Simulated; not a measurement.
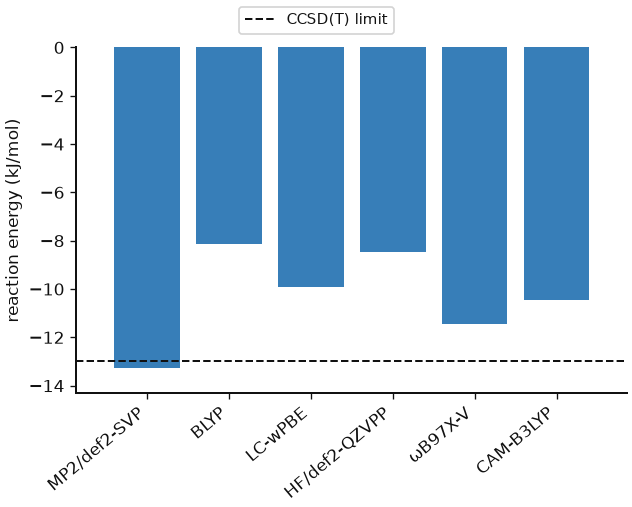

Electronic reaction energy of C₃H₉N (CCCN) → C₃H₉N (CC(C)N) (SMILES in brackets) at several levels (functionals in def2-TZVPP unless a basis is named), isolated molecules at PBE0-D4 triple-zeta geometries, minima by their frequencies, no zero-point or thermal terms. The line is frozen-core CCSD(T) at the basis limit (MP2 extrapolated from triple and quadruple zeta, plus CCSD(T) less MP2 in a smaller set). No dispersion term is added to BLYP, LC-wPBE and CAM-B3LYP. The distance of MP2/def2-SVP to the limit includes basis error.

Which level comes closest to the line (CCSD(T) limit), and which misses most?

Closest MP2/def2-SVP (−13.3 kJ/mol), against −13.0 kJ/mol; farthest BLYP (−8.1 kJ/mol).

Give the values.

```tsv
level	kJ/mol	less CCSD(T) limit
MP2/def2-SVP	−13.3	−0.3
BLYP	−8.1	4.9
LC-wPBE	−9.9	3.1
HF/def2-QZVPP	−8.5	4.5
ωB97X-V	−11.4	1.5
CAM-B3LYP	−10.5	2.5
CCSD(T) limit	−13.0	0.0
```

Note: one conformer of each flexible molecule.
